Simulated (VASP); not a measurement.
Run report: W4C3, geometry relaxation (part 1 of 4)

- system: W4C3 (slab, 7 atoms in the cell)
- method: Kohn-Sham DFT of a periodic cell, r2SCAN with rVV10, VASP PAW PBE potentials, recommended (VASP 6.6.1)

The run did not end well. It belongs to a series of runs on one base structure; here: ladder = r2scan-rvv10.

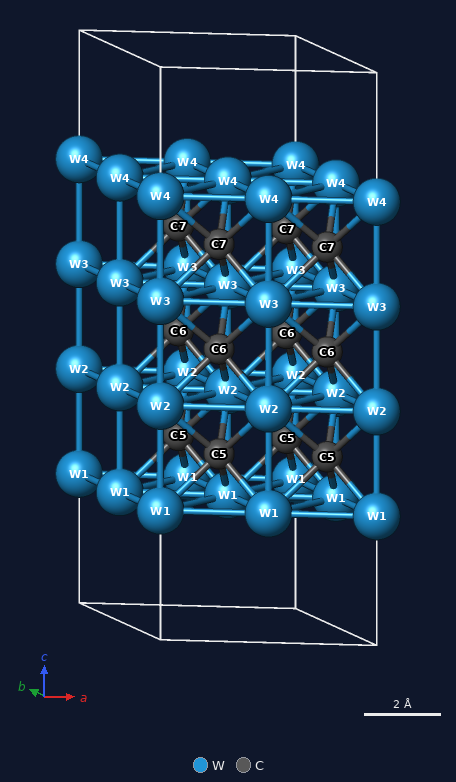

Fig. 1: The starting structure (ball-and-stick view of the 2 × 2 repeat of the cell, with the vacuum cut short, seen slightly off an axis; atoms are numbered from 1 in the order of the input).

## INCAR
```
PREC = Accurate
ENCUT = 520
EDIFF = 1E-6
ISMEAR = 1
SIGMA = 0.1
LREAL = False
LASPH = True
NELM = 120
ALGO = Normal
ISIF = 2
LWAVE = False
LCHARG = False
LDIPOL = True
IDIPOL = 3
DIPOL = 0.5 0.5 0.500
METAGGA = R2SCAN
LMIXTAU = True
LUSE_VDW = True
IVDW_NL = 2
BPARAM = 11.95
CPARAM = 0.0093
IBRION = 2
NSW = 90
EDIFFG = -0.02
KPAR = 2
```

## KPOINTS
```
Automatic mesh
0
Gamma
  15 15 1
```

## POSCAR
```
W4C3
1.0
    1.4555329600      2.5210570600      0.0000000000
   -2.9110659100      0.0000000000      0.0000000000
    0.0000000000      0.0000000000     30.0068606300
W C
4 3
Selective dynamics
Direct
    0.0000000000      0.0000000000      0.3579925400  F F F
    0.0000000000      0.0000000000      0.4526641800  T T T
    0.0000000000      0.0000000000      0.5473358200  T T T
    0.0000000000      0.0000000000      0.6420074600  T T T
    0.6666670000      0.3333330000      0.4053283600  T T T
    0.6666670000      0.3333330000      0.5000000000  T T T
    0.6666670000      0.3333330000      0.5946716400  T T T
```

Launched with:
```bash
cat potpaw_PBE.64/W_sv/POTCAR potpaw_PBE.64/C/POTCAR > POTCAR
mpirun -np 2 vasp_std > vasp.out
```

## OSZICAR
```
N       E                     dE             d eps       ncg     rms          rms(c)
DAV:   1     0.642285545952E+03    0.64229E+03   -0.42015E+04  2608   0.163E+03
DAV:   2    -0.213883251822E+03   -0.85617E+03   -0.84186E+03  2544   0.494E+02
DAV:   3    -0.256602333318E+03   -0.42719E+02   -0.42092E+02  2712   0.111E+02
DAV:   4    -0.258246322459E+03   -0.16440E+01   -0.16152E+01  2752   0.208E+01
DAV:   5    -0.258309061484E+03   -0.62739E-01   -0.62169E-01  2784   0.387E+00    0.582E+01
DAV:   6    -0.244490557859E+03    0.13819E+02   -0.59109E+01  2872   0.404E+01    0.182E+01
DAV:   7    -0.241793067262E+03    0.26975E+01   -0.16313E+01  2904   0.241E+01    0.699E+00
DAV:   8    -0.241856401985E+03   -0.63335E-01   -0.21314E+01  2944   0.192E+01    0.414E+00
DAV:   9    -0.240888832396E+03    0.96757E+00   -0.55441E+00  3000   0.107E+01    0.222E+00
DAV:  10    -0.240356403302E+03    0.53243E+00   -0.20304E+00  2824   0.653E+00    0.125E+00
DAV:  11    -0.239274875065E+03    0.10815E+01   -0.23904E-01  2736   0.357E+00    0.111E+00
DAV:  12    -0.238749247857E+03    0.52563E+00   -0.74038E-02  2800   0.162E+00    0.810E-01
DAV:  13    -0.237008728489E+03    0.17405E+01   -0.48906E-02  2616   0.183E+00    0.342E-01
DAV:  14    -0.236032288960E+03    0.97644E+00   -0.20245E-02  2584   0.120E+00    0.165E-01
DAV:  15    -0.234992438723E+03    0.10399E+01   -0.16159E-02  2376   0.111E+00    0.133E-01
DAV:  16    -0.234123996421E+03    0.86844E+00   -0.13463E-02  2320   0.101E+00    0.904E-02
DAV:  17    -0.233348114184E+03    0.77588E+00   -0.14930E-02  2312   0.107E+00    0.798E-02
DAV:  18    -0.233029398488E+03    0.31872E+00   -0.41104E-03  2512   0.547E-01    0.661E-02
DAV:  19    -0.232455458682E+03    0.57394E+00   -0.18165E-02  2304   0.114E+00    0.582E-02
DAV:  20    -0.232393029173E+03    0.62430E-01   -0.59474E-04  3208   0.188E-01    0.561E-02
DAV:  21    -0.231682312276E+03    0.71072E+00   -0.17235E-01  2168   0.340E+00    0.135E-01
DAV:  22    -0.231682323309E+03   -0.11034E-04   -0.25128E-03  2800   0.319E-01    0.144E-01
DAV:  23    -0.231683365590E+03   -0.10423E-02   -0.71908E-05  2768   0.584E-02    0.154E-01
DAV:  24    -0.231708770318E+03   -0.25405E-01   -0.40421E-03  2328   0.435E-01    0.143E-01
DAV:  25    -0.231706814003E+03    0.19563E-02   -0.94484E-05  2720   0.591E-02    0.143E-01
DAV:  26    -0.231704939862E+03    0.18741E-02   -0.40478E-05  2440   0.382E-02    0.153E-01
DAV:  27    -0.231715234452E+03   -0.10295E-01   -0.10141E-03  2256   0.216E-01    0.135E-01
DAV:  28    -0.231749124616E+03   -0.33890E-01   -0.55541E-02  2232   0.149E+00    0.175E-01
DAV:  29    -0.231731861817E+03    0.17263E-01   -0.64714E-03  2648   0.545E-01    0.195E-01
DAV:  30    -0.231736494089E+03   -0.46323E-02   -0.64727E-04  2408   0.162E-01    0.191E-01
DAV:  31    -0.231741551612E+03   -0.50575E-02   -0.12955E-03  2328   0.233E-01    0.181E-01
DAV:  32    -0.231725251682E+03    0.16300E-01   -0.21558E-03  2232   0.311E-01    0.222E-01
DAV:  33    -0.231720951462E+03    0.43002E-02   -0.95266E-04  2736   0.165E-01    0.263E-01
DAV:  34    -0.231721779915E+03   -0.82845E-03   -0.56991E-05  2528   0.470E-02    0.257E-01
DAV:  35    -0.231722046777E+03   -0.26686E-03   -0.23547E-05  2496   0.272E-02    0.248E-01
DAV:  36    -0.231710781837E+03    0.11265E-01   -0.84397E-04  2328   0.193E-01    0.204E-01
DAV:  37    -0.231690133182E+03    0.20649E-01   -0.36566E-03  2264   0.414E-01    0.214E-01
DAV:  38    -0.231688137751E+03    0.19954E-02   -0.11980E-04  3008   0.652E-02    0.218E-01
DAV:  39    -0.231689106223E+03   -0.96847E-03   -0.20943E-05  2432   0.309E-02    0.212E-01
DAV:  40    -0.231679765750E+03    0.93405E-02   -0.49566E-04  2232   0.154E-01    0.207E-01
DAV:  41    -0.231677197172E+03    0.25686E-02   -0.52097E-05  2584   0.471E-02    0.192E-01
DAV:  42    -0.231669301133E+03    0.78960E-02   -0.30036E-04  2248   0.117E-01    0.161E-01
DAV:  43    -0.231656219988E+03    0.13081E-01   -0.14384E-03  2192   0.255E-01    0.139E-01
DAV:  44    -0.231656220659E+03   -0.67041E-06   -0.60796E-05  2784   0.373E-02    0.132E-01
DAV:  45    -0.231656981297E+03   -0.76064E-03   -0.50416E-06  1968   0.138E-02    0.133E-01
DAV:  46    -0.231656749975E+03    0.23132E-03   -0.84357E-07  1664   0.531E-03    0.133E-01
DAV:  47    -0.231648065648E+03    0.86843E-02   -0.55236E-04  2176   0.153E-01    0.122E-01
DAV:  48    -0.231647906557E+03    0.15909E-03   -0.19633E-05  2504   0.203E-02    0.128E-01
DAV:  49    -0.231640666873E+03    0.72397E-02   -0.58050E-04  2176   0.152E-01    0.114E-01
DAV:  50    -0.231636218279E+03    0.44486E-02   -0.40622E-04  2272   0.121E-01    0.936E-02
DAV:  51    -0.231637032781E+03   -0.81450E-03   -0.41839E-05  2320   0.373E-02    0.929E-02
DAV:  52    -0.231636752396E+03    0.28039E-03   -0.36856E-06  1984   0.107E-02    0.922E-02
DAV:  53    -0.231638175949E+03   -0.14236E-02   -0.36050E-05  2144   0.377E-02    0.917E-02
DAV:  54    -0.231638587118E+03   -0.41117E-03   -0.16017E-05  2320   0.260E-02    0.912E-02
DAV:  55    -0.231638349147E+03    0.23797E-03   -0.13841E-06  1464   0.701E-03    0.899E-02
DAV:  56    -0.231639692243E+03   -0.13431E-02   -0.67314E-05  2304   0.475E-02    0.905E-02
DAV:  57    -0.231639587475E+03    0.10477E-03   -0.29538E-06  1832   0.972E-03    0.907E-02
DAV:  58    -0.231640027614E+03   -0.44014E-03   -0.33066E-06  1736   0.116E-02    0.912E-02
DAV:  59    -0.231639267823E+03    0.75979E-03   -0.14844E-05  1784   0.211E-02    0.959E-02
DAV:  60    -0.231639091041E+03    0.17678E-03   -0.15433E-06  1616   0.707E-03    0.968E-02
DAV:  61    -0.231642885114E+03   -0.37941E-02   -0.19757E-04  2176   0.865E-02    0.974E-02
DAV:  62    -0.231643566169E+03   -0.68105E-03   -0.11016E-05  2272   0.172E-02    0.964E-02
DAV:  63    -0.231642131592E+03    0.14346E-02   -0.30827E-05  2136   0.342E-02    0.957E-02
DAV:  64    -0.231641191518E+03    0.94007E-03   -0.14437E-05  2256   0.238E-02    0.933E-02
DAV:  65    -0.231639843649E+03    0.13479E-02   -0.60568E-05  2320   0.467E-02    0.847E-02
DAV:  66    -0.231636300178E+03    0.35435E-02   -0.28885E-04  2240   0.964E-02    0.713E-02
DAV:  67    -0.231625918856E+03    0.10381E-01   -0.24459E-03  2176   0.255E-01    0.695E-02
DAV:  68    -0.231625640630E+03    0.27823E-03   -0.58145E-05  2584   0.284E-02    0.707E-02
DAV:  69    -0.231626764364E+03   -0.11237E-02   -0.13286E-04  2128   0.653E-02    0.665E-02
DAV:  70    -0.231628317111E+03   -0.15527E-02   -0.12405E-04  2144   0.618E-02    0.629E-02
DAV:  71    -0.231640373785E+03   -0.12057E-01   -0.23793E-03  2192   0.257E-01    0.678E-02
DAV:  72    -0.231640133857E+03    0.23993E-03   -0.49740E-05  2608   0.257E-02    0.646E-02
DAV:  73    -0.231640663818E+03   -0.52996E-03   -0.36023E-06  1864   0.109E-02    0.643E-02
DAV:  74    -0.231639601549E+03    0.10623E-02   -0.13327E-05  1952   0.202E-02    0.640E-02
DAV:  75    -0.231636227154E+03    0.33744E-02   -0.12710E-04  2176   0.667E-02    0.636E-02
DAV:  76    -0.231633141874E+03    0.30853E-02   -0.17279E-04  2312   0.815E-02    0.662E-02
DAV:  77    -0.231633483730E+03   -0.34186E-03   -0.85099E-06  1864   0.165E-02    0.670E-02
DAV:  78    -0.231632675041E+03    0.80869E-03   -0.18351E-05  1744   0.276E-02    0.632E-02
DAV:  79    -0.231633412704E+03   -0.73766E-03   -0.29565E-05  1768   0.277E-02    0.552E-02
DAV:  80    -0.231634156737E+03   -0.74403E-03   -0.36649E-05  1960   0.333E-02    0.513E-02
DAV:  81    -0.231616546136E+03    0.17611E-01   -0.12555E-02  2272   0.324E-01    0.407E-02
DAV:  82    -0.231617172209E+03   -0.62607E-03   -0.22450E-04  2448   0.570E-02    0.438E-02
DAV:  83    -0.231617222391E+03   -0.50182E-04   -0.13110E-05  2248   0.985E-03    0.443E-02
DAV:  84    -0.231617503113E+03   -0.28072E-03   -0.36018E-06  1736   0.821E-03    0.426E-02
DAV:  85    -0.231617962920E+03   -0.45981E-03   -0.11835E-05  1856   0.129E-02    0.385E-02
DAV:  86    -0.231620071836E+03   -0.21089E-02   -0.28384E-04  2224   0.565E-02    0.265E-02
DAV:  87    -0.231620471520E+03   -0.39968E-03   -0.38492E-05  2600   0.230E-02    0.170E-02
DAV:  88    -0.231621851128E+03   -0.13796E-02   -0.33130E-04  2232   0.582E-02    0.163E-02
DAV:  89    -0.231622175450E+03   -0.32432E-03   -0.66624E-05  2064   0.268E-02    0.182E-02
DAV:  90    -0.231621274494E+03    0.90096E-03   -0.22911E-04  2184   0.472E-02    0.161E-02
DAV:  91    -0.231621152487E+03    0.12201E-03   -0.90117E-06  1920   0.127E-02    0.144E-02
DAV:  92    -0.231621246878E+03   -0.94391E-04   -0.35752E-06  1616   0.765E-03    0.142E-02
DAV:  93    -0.231621066004E+03    0.18087E-03   -0.79057E-06  1808   0.117E-02    0.113E-02
DAV:  94    -0.231621376433E+03   -0.31043E-03   -0.15500E-05  1720   0.137E-02    0.112E-02
DAV:  95    -0.231621495811E+03   -0.11938E-03   -0.36316E-06  1824   0.715E-03    0.985E-03
DAV:  96    -0.231621664009E+03   -0.16820E-03   -0.69174E-06  1688   0.902E-03    0.982E-03
DAV:  97    -0.231621660297E+03    0.37114E-05   -0.60031E-07  1584   0.356E-03    0.883E-03
DAV:  98    -0.231621756410E+03   -0.96112E-04   -0.24513E-06  1664   0.558E-03    0.821E-03
DAV:  99    -0.231621828803E+03   -0.72394E-04   -0.19736E-06  1608   0.546E-03    0.769E-03
DAV: 100    -0.231621802308E+03    0.26496E-04   -0.44315E-07  1336   0.277E-03    0.741E-03
DAV: 101    -0.231621750508E+03    0.51800E-04   -0.10078E-06  1392   0.358E-03    0.798E-03
DAV: 102    -0.231621808189E+03   -0.57681E-04   -0.12620E-06  1400   0.414E-03    0.768E-03
DAV: 103    -0.231621952275E+03   -0.14409E-03   -0.71809E-06  1704   0.812E-03    0.700E-03
DAV: 104    -0.231622095522E+03   -0.14325E-03   -0.10996E-05  1768   0.101E-02    0.619E-03
DAV: 105    -0.231622137637E+03   -0.42115E-04   -0.16965E-06  1672   0.530E-03    0.628E-03
DAV: 106    -0.231622216573E+03   -0.78936E-04   -0.60204E-06  1696   0.723E-03    0.606E-03
DAV: 107    -0.231622292672E+03   -0.76099E-04   -0.22382E-05  1816   0.133E-02    0.634E-03
DAV: 108    -0.231622291029E+03    0.16424E-05   -0.61389E-07  1648   0.312E-03    0.646E-03
DAV: 109    -0.231622110704E+03    0.18033E-03   -0.10405E-04  1832   0.424E-02    0.599E-03
DAV: 110    -0.231622099459E+03    0.11245E-04   -0.11899E-05  1720   0.191E-02    0.569E-03
DAV: 111    -0.231622098137E+03    0.13220E-05   -0.32908E-05  1744   0.335E-02    0.494E-03
DAV: 112    -0.231622080443E+03    0.17695E-04   -0.39794E-06  1704   0.110E-02    0.492E-03
DAV: 113    -0.231622082841E+03   -0.23983E-05   -0.22332E-07  1632   0.253E-03    0.495E-03
DAV: 114    -0.231622081520E+03    0.13210E-05   -0.25592E-08  1168   0.108E-03    0.497E-03
DAV: 115    -0.231622089624E+03   -0.81037E-05   -0.59036E-07  1344   0.439E-03    0.499E-03
DAV: 116    -0.231621792273E+03    0.29735E-03   -0.53574E-04  2056   0.109E-01    0.457E-03
DAV: 117    -0.231621783618E+03    0.86552E-05   -0.90758E-06  1768   0.124E-02    0.468E-03
DAV: 118    -0.231621844320E+03   -0.60702E-04   -0.22414E-05  1744   0.252E-02    0.455E-03
DAV: 119    -0.231621822303E+03    0.22017E-04   -0.10311E-06  1544   0.509E-03    0.442E-03
DAV: 120    -0.231621820803E+03    0.14995E-05   -0.47497E-06  1640   0.118E-02
   1 F= -.23162182E+03 E0= -.23162234E+03  d E =-.231622E+03
       N       E                     dE             d eps       ncg     rms          rms(c)
DAV:   1    -0.231421098831E+03    0.20072E+00   -0.18128E+01  2216   0.450E+01    0.264E+00
DAV:   2    -0.231650720291E+03   -0.22962E+00   -0.23357E+00  2160   0.913E+00    0.138E+00
DAV:   3    -0.231672588773E+03   -0.21868E-01   -0.20259E-01  2768   0.310E+00    0.577E-01
DAV:   4    -0.231783085756E+03   -0.11050E+00   -0.76456E-01  3088   0.589E+00    0.101E+00
DAV:   5    -0.231683133646E+03    0.99952E-01   -0.76055E-01  3192   0.430E+00    0.160E-01
DAV:   6    -0.231668909406E+03    0.14224E-01   -0.19239E-02  2632   0.821E-01    0.971E-02
DAV:   7    -0.231666419285E+03    0.24901E-02   -0.27370E-03  2816   0.331E-01    0.510E-02
DAV:   8    -0.231666006167E+03    0.41312E-03   -0.40872E-04  2592   0.123E-01    0.333E-02
DAV:   9    -0.231664780639E+03    0.12255E-02   -0.60482E-04  2328   0.137E-01    0.142E-02
DAV:  10    -0.231664960886E+03   -0.18025E-03   -0.19120E-04  2304   0.849E-02    0.110E-02
DAV:  11    -0.231664619226E+03    0.34166E-03   -0.12135E-04  2280   0.633E-02    0.384E-03
DAV:  12    -0.231664642413E+03   -0.23187E-04   -0.13818E-05  2128   0.212E-02    0.261E-03
DAV:  13    -0.231664470329E+03    0.17208E-03   -0.22199E-05  1888   0.284E-02    0.217E-03
DAV:  14    -0.231664418226E+03    0.52104E-04   -0.13087E-05  1888   0.209E-02    0.153E-03
DAV:  15    -0.231664322858E+03    0.95368E-04   -0.41665E-05  1872   0.362E-02    0.161E-03
DAV:  16    -0.231664256061E+03    0.66797E-04   -0.36559E-05  1872   0.329E-02    0.131E-03
DAV:  17    -0.231664226851E+03    0.29210E-04   -0.48158E-05  1872   0.375E-02    0.127E-03
DAV:  18    -0.231664247999E+03   -0.21149E-04   -0.29633E-05  1880   0.298E-02    0.120E-03
DAV:  19    -0.231664339500E+03   -0.91501E-04   -0.25564E-04  1936   0.832E-02    0.830E-04
DAV:  20    -0.231664352740E+03   -0.13239E-04   -0.41055E-05  1864   0.353E-02    0.840E-04
DAV:  21    -0.231664312621E+03    0.40118E-04   -0.11712E-04  1864   0.563E-02    0.563E-04
DAV:  22    -0.231664544607E+03   -0.23199E-03   -0.56368E-05  1896   0.380E-02    0.524E-04
DAV:  23    -0.231664448940E+03    0.95667E-04   -0.28445E-05  1856   0.273E-02    0.675E-04
DAV:  24    -0.231664481269E+03   -0.32329E-04   -0.95175E-05  1832   0.519E-02    0.278E-04
DAV:  25    -0.231664615498E+03   -0.13423E-03   -0.20868E-05  1848   0.244E-02    0.300E-04
DAV:  26    -0.231664596171E+03    0.19327E-04   -0.30882E-05  1832   0.311E-02    0.281E-04
DAV:  27    -0.231664655277E+03   -0.59105E-04   -0.17886E-05  1800   0.226E-02    0.157E-04
DAV:  28    -0.231664675024E+03   -0.19748E-04   -0.85163E-06  1784   0.175E-02    0.136E-04
DAV:  29    -0.231664690383E+03   -0.15358E-04   -0.98196E-06  1792   0.156E-02    0.543E-05
DAV:  30    -0.231664690559E+03   -0.17623E-06   -0.71808E-07  1568   0.564E-03
   2 F= -.23166469E+03 E0= -.23166520E+03  d E =-.428698E-01
       N       E                     dE             d eps       ncg     rms          rms(c)
DAV:   1    -0.231653551158E+03    0.11139E-01   -0.12956E+00  2216   0.113E+01    0.728E-01
DAV:   2    -0.231675758082E+03   -0.22207E-01   -0.17189E-01  2224   0.247E+00    0.360E-01
DAV:   3    -0.231680738371E+03   -0.49803E-02   -0.84121E-02  3072   0.218E+00    0.289E-01
DAV:   4    -0.231674068232E+03    0.66701E-02   -0.12276E-01  3120   0.212E+00    0.159E-01
DAV:   5    -0.231670781466E+03    0.32868E-02   -0.81823E-03  2704   0.721E-01    0.735E-02
DAV:   6    -0.231671413205E+03   -0.63174E-03   -0.13487E-03  2744   0.253E-01    0.306E-02
DAV:   7    -0.231671623387E+03   -0.21018E-03   -0.32909E-04  2856   0.112E-01    0.127E-02
DAV:   8    -0.231671660057E+03   -0.36670E-04   -0.92745E-05  2608   0.610E-02    0.119E-02
DAV:   9    -0.231671686548E+03   -0.26491E-04   -0.34129E-05  2352   0.352E-02    0.645E-03
DAV:  10    -0.231671742988E+03   -0.56440E-04   -0.15757E-05  2224   0.219E-02    0.365E-03
DAV:  11    -0.231671749997E+03   -0.70091E-05   -0.33617E-06  1776   0.113E-02    0.172E-03
DAV:  12    -0.231671772047E+03   -0.22049E-04   -0.21693E-06  1656   0.780E-03    0.105E-03
DAV:  13    -0.231671781353E+03   -0.93060E-05   -0.46782E-07  1592   0.368E-03    0.842E-04
DAV:  14    -0.231671802027E+03   -0.20674E-04   -0.10736E-06  1616   0.362E-03    0.584E-04
DAV:  15    -0.231671811780E+03   -0.97526E-05   -0.42294E-07  1632   0.287E-03    0.403E-04
DAV:  16    -0.231671824249E+03   -0.12469E-04   -0.43853E-07  1592   0.228E-03    0.293E-04
DAV:  17    -0.231671835761E+03   -0.11512E-04   -0.47160E-07  1600   0.239E-03    0.216E-04
DAV:  18    -0.231671845300E+03   -0.95390E-05   -0.47922E-07  1544   0.235E-03    0.183E-04
DAV:  19    -0.231671855784E+03   -0.10484E-04   -0.77961E-07  1592   0.304E-03    0.147E-04
DAV:  20    -0.231671860233E+03   -0.44487E-05   -0.25042E-07  1504   0.202E-03    0.157E-04
DAV:  21    -0.231671863910E+03   -0.36770E-05   -0.21443E-07  1488   0.191E-03    0.129E-04
DAV:  22    -0.231671866843E+03   -0.29333E-05   -0.23786E-07  1480   0.234E-03    0.589E-05
DAV:  23    -0.231671868202E+03   -0.13596E-05   -0.70520E-08  1368   0.136E-03    0.593E-05
DAV:  24    -0.231671869513E+03   -0.13106E-05   -0.21064E-07  1448   0.229E-03    0.435E-05
```

Cost: the VASP run behind this (7 atoms in its input) was stopped at its time limit after 2.9 h of wall time on 2 MPI ranks of Intel Xeon Platinum 8488C (Sapphire Rapids). The host was shared with other jobs.
